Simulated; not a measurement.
## Molecular dynamics, with input and output: BH4O2F (part 1 of 3)

- system: BH4O2F
- method: RKS CAM-B3LYP-D4/def2-SVP

It belongs to a series of runs on one base structure; here: dynamics from the highest image of the converged band. Figures and captions count atoms from 1; the log counts them from 0 in places.

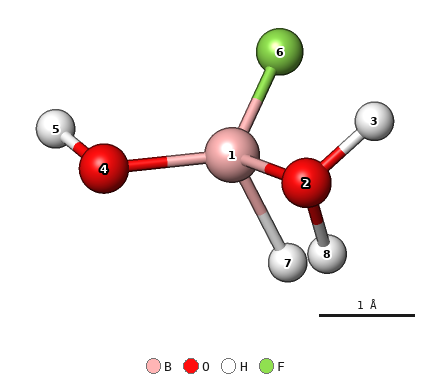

Figure 1. The starting structure (ball-and-stick view, seen at a tilt; atoms are numbered from 1 in the order of the input). Bond lengths as drawn: B–F 1.36 Å, B–H 1.42 Å, B–O 1.37 to 1.54 Å and H–O 0.96 to 1.22 Å.

The input
```yaml
crystal:
  periodic: [false, false, false]
  atoms:
    - { symbol: B, position_ang: [0.113732, 0.138678, 0.17324] }
    - { symbol: O, position_ang: [-0.12228, -0.116787, 1.67768] }
    - { symbol: H, position_ang: [-1.071691, -0.2421, 1.830026] }
    - { symbol: O, position_ang: [1.223115, -0.511658, -0.290323] }
    - { symbol: H, position_ang: [1.241008, -0.576462, -1.250703] }
    - { symbol: F, position_ang: [-1.051238, 0.095465, -0.523532] }
    - { symbol: H, position_ang: [0.366719, 1.507409, 0.439375] }
    - { symbol: H, position_ang: [0.111236, 1.034355, 1.364937] }
basis:
  gaussian: { orbitals: def2-SVP }
hamiltonian:
  xc: cam_b3lyp
  dispersion: d4
md:
  timestep: 0.5
  n_steps: 200
  ensemble: nve
  temperature: 300.0
  initial_velocities: maxwell_boltzmann
  seed: 4132
```

Run on 2 threads of Intel Xeon (Granite Rapids), 32 GiB of memory available, shared host.

Run as:
```bash
dft run input.yaml --threads 2 --pin off --max-ram 3072MiB --backend cpu --events-out ev --progress --plain --runs-dir out
```

Log
```
Engine: dft, x86_64-unknown-linux-gnu
Functional definition: CAM-B3LYP
  parameter alpha = 0.19
  parameter beta = 0.46
  parameter omega = 0.33/bohr
  parameter ac = 0.81
  exchange = (1 - alpha - beta)*b88_x + beta*b88_x_sr(omega) + alpha*exact_x + beta*exact_x_lr(omega)
  correlation = (1 - ac)*vwn5_c + ac*lyp_c
806 factors; integrals over basis functions are off by at most 4.5e-4 eV
220 factors; integrals over basis functions are off by at most 1.0e-6 eV
mean field evaluation 1: about -7540.0600 eV, gradient 6.0e1 eV
mean field evaluation 2: about -7537.4385 eV, gradient 7.3e1 eV
mean field evaluation 4: about -7545.9967 eV, gradient 2.5e0 eV
mean field evaluation 8: about -7546.0398 eV, gradient 8.6e-2 eV
mean field -7546.03980626 eV, -277.3118479907 hartree, gradient 2.8e-5 eV, S^2 0.000000; 0 other end points of the search recorded, 0 dependent functions left out
the calculation of the forces begins
reference -7546.03989903 eV, -277.3118513997 hartree; 17, 17 occupied and 59, 59 virtual orbitals, 806 factors
md step     0: t =     0.00 fs  T =   300.0 K  F+E_penalty+E_count = -7546.11578435 eV  E_kin = 0.232668 eV  conserved = -7545.88311635 eV  (26 SCF iters)
these checks for a lower state are left out or cut short: starts, cluster_reference, orbital_swaps, neighbouring_geometries, increment
806 factors; integrals over basis functions are off by at most 4.7e-4 eV
220 factors; integrals over basis functions are off by at most 1.0e-6 eV
mean field evaluation 16: about -7545.9933 eV, gradient 1.5e0 eV
mean field -7546.03412200 eV, -277.3116390979 hartree, gradient 2.3e-5 eV, S^2 0.000000; 0 other end points of the search recorded, 0 dependent functions left out
the calculation of the forces begins
reference -7546.03421493 eV, -277.3116425132 hartree; 17, 17 occupied and 59, 59 virtual orbitals, 806 factors
md step     1: t =     0.50 fs  T =   293.6 K  F+E_penalty+E_count = -7546.11060035 eV  E_kin = 0.227668 eV  conserved = -7545.88293242 eV  (30 SCF iters, 3 dispersion substeps)
[... from here on the SCF iterations and repeated set-up lines of each step are left out, up to the last step ...]
md step     2: t =     1.00 fs  T =   277.0 K  F+E_penalty+E_count = -7546.09721562 eV  E_kin = 0.214798 eV  conserved = -7545.88241740 eV  (30 SCF iters, 3 dispersion substeps)
md step     3: t =     1.50 fs  T =   260.1 K  F+E_penalty+E_count = -7546.08357101 eV  E_kin = 0.201732 eV  conserved = -7545.88183866 eV  (30 SCF iters, 3 dispersion substeps)
md step     4: t =     2.00 fs  T =   253.9 K  F+E_penalty+E_count = -7546.07847197 eV  E_kin = 0.196927 eV  conserved = -7545.88154469 eV  (30 SCF iters, 3 dispersion substeps)
md step     5: t =     2.50 fs  T =   263.9 K  F+E_penalty+E_count = -7546.08639742 eV  E_kin = 0.204699 eV  conserved = -7545.88169850 eV  (30 SCF iters, 3 dispersion substeps)
md step     6: t =     3.00 fs  T =   287.5 K  F+E_penalty+E_count = -7546.10508566 eV  E_kin = 0.222940 eV  conserved = -7545.88214569 eV  (30 SCF iters, 3 dispersion substeps)
md step     7: t =     3.50 fs  T =   316.2 K  F+E_penalty+E_count = -7546.12777456 eV  E_kin = 0.245207 eV  conserved = -7545.88256729 eV  (30 SCF iters, 3 dispersion substeps)
md step     8: t =     4.00 fs  T =   342.0 K  F+E_penalty+E_count = -7546.14797846 eV  E_kin = 0.265247 eV  conserved = -7545.88273153 eV  (30 SCF iters, 3 dispersion substeps)
md step     9: t =     4.50 fs  T =   361.8 K  F+E_penalty+E_count = -7546.16322547 eV  E_kin = 0.280629 eV  conserved = -7545.88259651 eV  (30 SCF iters, 3 dispersion substeps)
md step    10: t =     5.00 fs  T =   378.9 K  F+E_penalty+E_count = -7546.17608681 eV  E_kin = 0.293822 eV  conserved = -7545.88226512 eV  (29 SCF iters, 3 dispersion substeps)
md step    11: t =     5.50 fs  T =   400.6 K  F+E_penalty+E_count = -7546.19261101 eV  E_kin = 0.310705 eV  conserved = -7545.88190646 eV  (29 SCF iters, 3 dispersion substeps)
md step    12: t =     6.00 fs  T =   435.3 K  F+E_penalty+E_count = -7546.21926345 eV  E_kin = 0.337596 eV  conserved = -7545.88166701 eV  (30 SCF iters, 3 dispersion substeps)
md step    13: t =     6.50 fs  T =   488.6 K  F+E_penalty+E_count = -7546.26057711 eV  E_kin = 0.378953 eV  conserved = -7545.88162410 eV  (29 SCF iters, 3 dispersion substeps)
md step    14: t =     7.00 fs  T =   562.6 K  F+E_penalty+E_count = -7546.31811526 eV  E_kin = 0.436346 eV  conserved = -7545.88176933 eV  (29 SCF iters, 3 dispersion substeps)
md step    15: t =     7.50 fs  T =   655.6 K  F+E_penalty+E_count = -7546.39052038 eV  E_kin = 0.508493 eV  conserved = -7545.88202736 eV  (30 SCF iters, 3 dispersion substeps)
md step    16: t =     8.00 fs  T =   763.5 K  F+E_penalty+E_count = -7546.47448694 eV  E_kin = 0.592167 eV  conserved = -7545.88231998 eV  (29 SCF iters, 3 dispersion substeps)
md step    17: t =     8.50 fs  T =   881.1 K  F+E_penalty+E_count = -7546.56591342 eV  E_kin = 0.683327 eV  conserved = -7545.88258662 eV  (26 SCF iters, 3 dispersion substeps)
md step    18: t =     9.00 fs  T =  1003.4 K  F+E_penalty+E_count = -7546.66096134 eV  E_kin = 0.778223 eV  conserved = -7545.88273812 eV  (30 SCF iters, 3 dispersion substeps)
md step    19: t =     9.50 fs  T =  1128.0 K  F+E_penalty+E_count = -7546.75751385 eV  E_kin = 0.874831 eV  conserved = -7545.88268251 eV  (30 SCF iters, 3 dispersion substeps)
md step    20: t =    10.00 fs  T =  1255.9 K  F+E_penalty+E_count = -7546.85646873 eV  E_kin = 0.973994 eV  conserved = -7545.88247476 eV  (30 SCF iters, 3 dispersion substeps)
md step    21: t =    10.50 fs  T =  1390.6 K  F+E_penalty+E_count = -7546.96084244 eV  E_kin = 1.078499 eV  conserved = -7545.88234364 eV  (30 SCF iters, 3 dispersion substeps)
md step    22: t =    11.00 fs  T =  1534.3 K  F+E_penalty+E_count = -7547.07244589 eV  E_kin = 1.189970 eV  conserved = -7545.88247627 eV  (30 SCF iters, 3 dispersion substeps)
md step    23: t =    11.50 fs  T =  1684.4 K  F+E_penalty+E_count = -7547.18918272 eV  E_kin = 1.306355 eV  conserved = -7545.88282792 eV  (30 SCF iters, 3 dispersion substeps)
md step    24: t =    12.00 fs  T =  1834.1 K  F+E_penalty+E_count = -7547.30563915 eV  E_kin = 1.422431 eV  conserved = -7545.88320822 eV  (30 SCF iters, 3 dispersion substeps)
md step    25: t =    12.50 fs  T =  1975.9 K  F+E_penalty+E_count = -7547.41588577 eV  E_kin = 1.532398 eV  conserved = -7545.88348786 eV  (30 SCF iters, 3 dispersion substeps)
md step    26: t =    13.00 fs  T =  2104.1 K  F+E_penalty+E_count = -7547.51555153 eV  E_kin = 1.631880 eV  conserved = -7545.88367190 eV  (29 SCF iters, 3 dispersion substeps)
md step    27: t =    13.50 fs  T =  2215.3 K  F+E_penalty+E_count = -7547.60193709 eV  E_kin = 1.718127 eV  conserved = -7545.88381008 eV  (29 SCF iters, 3 dispersion substeps)
md step    28: t =    14.00 fs  T =  2307.3 K  F+E_penalty+E_count = -7547.67334055 eV  E_kin = 1.789447 eV  conserved = -7545.88389376 eV  (29 SCF iters, 3 dispersion substeps)
md step    29: t =    14.50 fs  T =  2379.3 K  F+E_penalty+E_count = -7547.72915980 eV  E_kin = 1.845310 eV  conserved = -7545.88384961 eV  (29 SCF iters, 3 dispersion substeps)
md step    30: t =    15.00 fs  T =  2433.3 K  F+E_penalty+E_count = -7547.77083941 eV  E_kin = 1.887188 eV  conserved = -7545.88365103 eV  (29 SCF iters, 3 dispersion substeps)
md step    31: t =    15.50 fs  T =  2473.8 K  F+E_penalty+E_count = -7547.80199643 eV  E_kin = 1.918543 eV  conserved = -7545.88345333 eV  (29 SCF iters, 3 dispersion substeps)
md step    32: t =    16.00 fs  T =  2504.5 K  F+E_penalty+E_count = -7547.82590229 eV  E_kin = 1.942356 eV  conserved = -7545.88354600 eV  (29 SCF iters, 3 dispersion substeps)
md step    33: t =    16.50 fs  T =  2523.7 K  F+E_penalty+E_count = -7547.84132698 eV  E_kin = 1.957316 eV  conserved = -7545.88401140 eV  (29 SCF iters, 3 dispersion substeps)
md step    34: t =    17.00 fs  T =  2523.5 K  F+E_penalty+E_count = -7547.84162349 eV  E_kin = 1.957148 eV  conserved = -7545.88447547 eV  (29 SCF iters, 3 dispersion substeps)
md step    35: t =    17.50 fs  T =  2496.1 K  F+E_penalty+E_count = -7547.82030510 eV  E_kin = 1.935904 eV  conserved = -7545.88440097 eV  (26 SCF iters, 3 dispersion substeps)
md step    36: t =    18.00 fs  T =  2443.7 K  F+E_penalty+E_count = -7547.77884855 eV  E_kin = 1.895213 eV  conserved = -7545.88363557 eV  (29 SCF iters, 3 dispersion substeps)
md step    37: t =    18.50 fs  T =  2380.7 K  F+E_penalty+E_count = -7547.72894068 eV  E_kin = 1.846369 eV  conserved = -7545.88257190 eV  (29 SCF iters, 3 dispersion substeps)
md step    38: t =    19.00 fs  T =  2327.3 K  F+E_penalty+E_count = -7547.68677388 eV  E_kin = 1.804983 eV  conserved = -7545.88179133 eV  (30 SCF iters, 3 dispersion substeps)
md step    39: t =    19.50 fs  T =  2298.7 K  F+E_penalty+E_count = -7547.66441829 eV  E_kin = 1.782812 eV  conserved = -7545.88160643 eV  (31 SCF iters, 3 dispersion substeps)
md step    40: t =    20.00 fs  T =  2299.0 K  F+E_penalty+E_count = -7547.66495236 eV  E_kin = 1.783016 eV  conserved = -7545.88193639 eV  (30 SCF iters, 3 dispersion substeps)
md step    41: t =    20.50 fs  T =  2322.1 K  F+E_penalty+E_count = -7547.68342984 eV  E_kin = 1.800912 eV  conserved = -7545.88251781 eV  (30 SCF iters, 3 dispersion substeps)
md step    42: t =    21.00 fs  T =  2356.6 K  F+E_penalty+E_count = -7547.71079763 eV  E_kin = 1.827677 eV  conserved = -7545.88312078 eV  (32 SCF iters, 3 dispersion substeps)
md step    43: t =    21.50 fs  T =  2390.5 K  F+E_penalty+E_count = -7547.73756010 eV  E_kin = 1.853986 eV  conserved = -7545.88357459 eV  (32 SCF iters, 3 dispersion substeps)
md step    44: t =    22.00 fs  T =  2414.9 K  F+E_penalty+E_count = -7547.75661544 eV  E_kin = 1.872890 eV  conserved = -7545.88372566 eV  (30 SCF iters, 3 dispersion substeps)
md step    45: t =    22.50 fs  T =  2426.9 K  F+E_penalty+E_count = -7547.76568735 eV  E_kin = 1.882197 eV  conserved = -7545.88349063 eV  (31 SCF iters, 3 dispersion substeps)
md step    46: t =    23.00 fs  T =  2430.9 K  F+E_penalty+E_count = -7547.76836888 eV  E_kin = 1.885346 eV  conserved = -7545.88302277 eV  (30 SCF iters, 3 dispersion substeps)
md step    47: t =    23.50 fs  T =  2435.3 K  F+E_penalty+E_count = -7547.77148347 eV  E_kin = 1.888730 eV  conserved = -7545.88275320 eV  (31 SCF iters, 3 dispersion substeps)
md step    48: t =    24.00 fs  T =  2444.0 K  F+E_penalty+E_count = -7547.77855194 eV  E_kin = 1.895477 eV  conserved = -7545.88307475 eV  (31 SCF iters, 3 dispersion substeps)
md step    49: t =    24.50 fs  T =  2450.2 K  F+E_penalty+E_count = -7547.78418799 eV  E_kin = 1.900291 eV  conserved = -7545.88389692 eV  (30 SCF iters, 3 dispersion substeps)
md step    50: t =    25.00 fs  T =  2438.2 K  F+E_penalty+E_count = -7547.77560097 eV  E_kin = 1.890940 eV  conserved = -7545.88466146 eV  (30 SCF iters, 3 dispersion substeps)
md step    51: t =    25.50 fs  T =  2393.2 K  F+E_penalty+E_count = -7547.74090130 eV  E_kin = 1.856076 eV  conserved = -7545.88482484 eV  (30 SCF iters, 3 dispersion substeps)
md step    52: t =    26.00 fs  T =  2312.0 K  F+E_penalty+E_count = -7547.67734490 eV  E_kin = 1.793108 eV  conserved = -7545.88423698 eV  (30 SCF iters, 3 dispersion substeps)
md step    53: t =    26.50 fs  T =  2205.7 K  F+E_penalty+E_count = -7547.59378405 eV  E_kin = 1.710625 eV  conserved = -7545.88315903 eV  (26 SCF iters, 3 dispersion substeps)
md step    54: t =    27.00 fs  T =  2094.8 K  F+E_penalty+E_count = -7547.50673184 eV  E_kin = 1.624653 eV  conserved = -7545.88207907 eV  (30 SCF iters, 3 dispersion substeps)
md step    55: t =    27.50 fs  T =  2000.3 K  F+E_penalty+E_count = -7547.43281025 eV  E_kin = 1.551345 eV  conserved = -7545.88146485 eV  (32 SCF iters, 3 dispersion substeps)
md step    56: t =    28.00 fs  T =  1934.1 K  F+E_penalty+E_count = -7547.38155485 eV  E_kin = 1.500034 eV  conserved = -7545.88152134 eV  (32 SCF iters, 3 dispersion substeps)
md step    57: t =    28.50 fs  T =  1895.6 K  F+E_penalty+E_count = -7547.35223569 eV  E_kin = 1.470137 eV  conserved = -7545.88209889 eV  (31 SCF iters, 3 dispersion substeps)
md step    58: t =    29.00 fs  T =  1873.8 K  F+E_penalty+E_count = -7547.33605168 eV  E_kin = 1.453242 eV  conserved = -7545.88281002 eV  (32 SCF iters, 3 dispersion substeps)
md step    59: t =    29.50 fs  T =  1855.2 K  F+E_penalty+E_count = -7547.32206177 eV  E_kin = 1.438824 eV  conserved = -7545.88323762 eV  (32 SCF iters, 3 dispersion substeps)
md step    60: t =    30.00 fs  T =  1831.7 K  F+E_penalty+E_count = -7547.30372357 eV  E_kin = 1.420615 eV  conserved = -7545.88310817 eV  (31 SCF iters, 3 dispersion substeps)
md step    61: t =    30.50 fs  T =  1806.0 K  F+E_penalty+E_count = -7547.28312543 eV  E_kin = 1.400684 eV  conserved = -7545.88244100 eV  (32 SCF iters, 3 dispersion substeps)
md step    62: t =    31.00 fs  T =  1790.8 K  F+E_penalty+E_count = -7547.27051913 eV  E_kin = 1.388895 eV  conserved = -7545.88162414 eV  (31 SCF iters, 3 dispersion substeps)
md step    63: t =    31.50 fs  T =  1801.4 K  F+E_penalty+E_count = -7547.27829131 eV  E_kin = 1.397078 eV  conserved = -7545.88121358 eV  (31 SCF iters, 3 dispersion substeps)
md step    64: t =    32.00 fs  T =  1845.3 K  F+E_penalty+E_count = -7547.31265379 eV  E_kin = 1.431171 eV  conserved = -7545.88148320 eV  (31 SCF iters, 3 dispersion substeps)
md step    65: t =    32.50 fs  T =  1917.7 K  F+E_penalty+E_count = -7547.36953196 eV  E_kin = 1.487312 eV  conserved = -7545.88221972 eV  (31 SCF iters, 3 dispersion substeps)
md step    66: t =    33.00 fs  T =  2004.5 K  F+E_penalty+E_count = -7547.43757226 eV  E_kin = 1.554573 eV  conserved = -7545.88299920 eV  (31 SCF iters, 3 dispersion substeps)
md step    67: t =    33.50 fs  T =  2090.1 K  F+E_penalty+E_count = -7547.50449232 eV  E_kin = 1.620963 eV  conserved = -7545.88352980 eV  (30 SCF iters, 3 dispersion substeps)
md step    68: t =    34.00 fs  T =  2163.6 K  F+E_penalty+E_count = -7547.56175631 eV  E_kin = 1.678036 eV  conserved = -7545.88371995 eV  (30 SCF iters, 3 dispersion substeps)
md step    69: t =    34.50 fs  T =  2221.1 K  F+E_penalty+E_count = -7547.60621951 eV  E_kin = 1.722630 eV  conserved = -7545.88358925 eV  (30 SCF iters, 3 dispersion substeps)
md step    70: t =    35.00 fs  T =  2264.9 K  F+E_penalty+E_count = -7547.63982649 eV  E_kin = 1.756596 eV  conserved = -7545.88323063 eV  (27 SCF iters, 3 dispersion substeps)
md step    71: t =    35.50 fs  T =  2301.8 K  F+E_penalty+E_count = -7547.66799385 eV  E_kin = 1.785146 eV  conserved = -7545.88284784 eV  (30 SCF iters, 3 dispersion substeps)
md step    72: t =    36.00 fs  T =  2338.5 K  F+E_penalty+E_count = -7547.69635527 eV  E_kin = 1.813624 eV  conserved = -7545.88273101 eV  (31 SCF iters, 3 dispersion substeps)
md step    73: t =    36.50 fs  T =  2376.8 K  F+E_penalty+E_count = -7547.72643006 eV  E_kin = 1.843367 eV  conserved = -7545.88306353 eV  (30 SCF iters, 3 dispersion substeps)
md step    74: t =    37.00 fs  T =  2410.4 K  F+E_penalty+E_count = -7547.75309575 eV  E_kin = 1.869402 eV  conserved = -7545.88369382 eV  (31 SCF iters, 3 dispersion substeps)
md step    75: t =    37.50 fs  T =  2427.7 K  F+E_penalty+E_count = -7547.76702005 eV  E_kin = 1.882851 eV  conserved = -7545.88416938 eV  (31 SCF iters, 3 dispersion substeps)
md step    76: t =    38.00 fs  T =  2420.5 K  F+E_penalty+E_count = -7547.76134720 eV  E_kin = 1.877249 eV  conserved = -7545.88409852 eV  (31 SCF iters, 3 dispersion substeps)
md step    77: t =    38.50 fs  T =  2390.3 K  F+E_penalty+E_count = -7547.73735143 eV  E_kin = 1.853837 eV  conserved = -7545.88351465 eV  (31 SCF iters, 3 dispersion substeps)
md step    78: t =    39.00 fs  T =  2348.0 K  F+E_penalty+E_count = -7547.70387488 eV  E_kin = 1.821030 eV  conserved = -7545.88284464 eV  (31 SCF iters, 3 dispersion substeps)
md step    79: t =    39.50 fs  T =  2306.3 K  F+E_penalty+E_count = -7547.67113801 eV  E_kin = 1.788674 eV  conserved = -7545.88246370 eV  (30 SCF iters, 3 dispersion substeps)
md step    80: t =    40.00 fs  T =  2273.0 K  F+E_penalty+E_count = -7547.64520526 eV  E_kin = 1.762830 eV  conserved = -7545.88237547 eV  (31 SCF iters, 3 dispersion substeps)
md step    81: t =    40.50 fs  T =  2250.3 K  F+E_penalty+E_count = -7547.62765428 eV  E_kin = 1.745269 eV  conserved = -7545.88238570 eV  (30 SCF iters, 3 dispersion substeps)
md step    82: t =    41.00 fs  T =  2238.2 K  F+E_penalty+E_count = -7547.61826181 eV  E_kin = 1.735852 eV  conserved = -7545.88240975 eV  (31 SCF iters, 3 dispersion substeps)
md step    83: t =    41.50 fs  T =  2235.7 K  F+E_penalty+E_count = -7547.61642386 eV  E_kin = 1.733928 eV  conserved = -7545.88249542 eV  (31 SCF iters, 3 dispersion substeps)
md step    84: t =    42.00 fs  T =  2241.0 K  F+E_penalty+E_count = -7547.62069838 eV  E_kin = 1.738029 eV  conserved = -7545.88266944 eV  (31 SCF iters, 3 dispersion substeps)
md step    85: t =    42.50 fs  T =  2250.8 K  F+E_penalty+E_count = -7547.62851113 eV  E_kin = 1.745653 eV  conserved = -7545.88285791 eV  (31 SCF iters, 3 dispersion substeps)
md step    86: t =    43.00 fs  T =  2261.9 K  F+E_penalty+E_count = -7547.63721670 eV  E_kin = 1.754271 eV  conserved = -7545.88294521 eV  (32 SCF iters, 3 dispersion substeps)
md step    87: t =    43.50 fs  T =  2273.0 K  F+E_penalty+E_count = -7547.64571117 eV  E_kin = 1.762813 eV  conserved = -7545.88289822 eV  (32 SCF iters, 3 dispersion substeps)
md step    88: t =    44.00 fs  T =  2284.7 K  F+E_penalty+E_count = -7547.65477660 eV  E_kin = 1.771935 eV  conserved = -7545.88284201 eV  (27 SCF iters, 3 dispersion substeps)
md step    89: t =    44.50 fs  T =  2298.0 K  F+E_penalty+E_count = -7547.66517691 eV  E_kin = 1.782217 eV  conserved = -7545.88295946 eV  (32 SCF iters, 3 dispersion substeps)
md step    90: t =    45.00 fs  T =  2310.4 K  F+E_penalty+E_count = -7547.67508413 eV  E_kin = 1.791825 eV  conserved = -7545.88325890 eV  (30 SCF iters, 3 dispersion substeps)
md step    91: t =    45.50 fs  T =  2316.5 K  F+E_penalty+E_count = -7547.68006176 eV  E_kin = 1.796552 eV  conserved = -7545.88350985 eV  (30 SCF iters, 3 dispersion substeps)
md step    92: t =    46.00 fs  T =  2311.6 K  F+E_penalty+E_count = -7547.67630391 eV  E_kin = 1.792780 eV  conserved = -7545.88352364 eV  (30 SCF iters, 3 dispersion substeps)
md step    93: t =    46.50 fs  T =  2294.9 K  F+E_penalty+E_count = -7547.66322179 eV  E_kin = 1.779806 eV  conserved = -7545.88341594 eV  (30 SCF iters, 3 dispersion substeps)
md step    94: t =    47.00 fs  T =  2267.4 K  F+E_penalty+E_count = -7547.64191345 eV  E_kin = 1.758501 eV  conserved = -7545.88341292 eV  (30 SCF iters, 3 dispersion substeps)
md step    95: t =    47.50 fs  T =  2229.0 K  F+E_penalty+E_count = -7547.61218784 eV  E_kin = 1.728709 eV  conserved = -7545.88347905 eV  (30 SCF iters, 3 dispersion substeps)
md step    96: t =    48.00 fs  T =  2178.7 K  F+E_penalty+E_count = -7547.57310743 eV  E_kin = 1.689743 eV  conserved = -7545.88336462 eV  (30 SCF iters, 3 dispersion substeps)
md step    97: t =    48.50 fs  T =  2119.1 K  F+E_penalty+E_count = -7547.52645315 eV  E_kin = 1.643489 eV  conserved = -7545.88296450 eV  (32 SCF iters, 3 dispersion substeps)
md step    98: t =    49.00 fs  T =  2057.6 K  F+E_penalty+E_count = -7547.47821522 eV  E_kin = 1.595757 eV  conserved = -7545.88245787 eV  (31 SCF iters, 3 dispersion substeps)
md step    99: t =    49.50 fs  T =  2003.5 K  F+E_penalty+E_count = -7547.43599563 eV  E_kin = 1.553862 eV  conserved = -7545.88213347 eV  (31 SCF iters, 3 dispersion substeps)
md step   100: t =    50.00 fs  T =  1963.2 K  F+E_penalty+E_count = -7547.40472079 eV  E_kin = 1.522564 eV  conserved = -7545.88215642 eV  (33 SCF iters, 3 dispersion substeps)
md step   101: t =    50.50 fs  T =  1936.2 K  F+E_penalty+E_count = -7547.38410800 eV  E_kin = 1.501632 eV  conserved = -7545.88247561 eV  (33 SCF iters, 3 dispersion substeps)
```

The CAM-B3LYP-D4/def2-SVP dynamics run behind this (8 atoms in its input) took 2.2 min of wall time on 2 threads of Intel Xeon 6975P-C (Granite Rapids). The machine was shared, and the program was a development build.
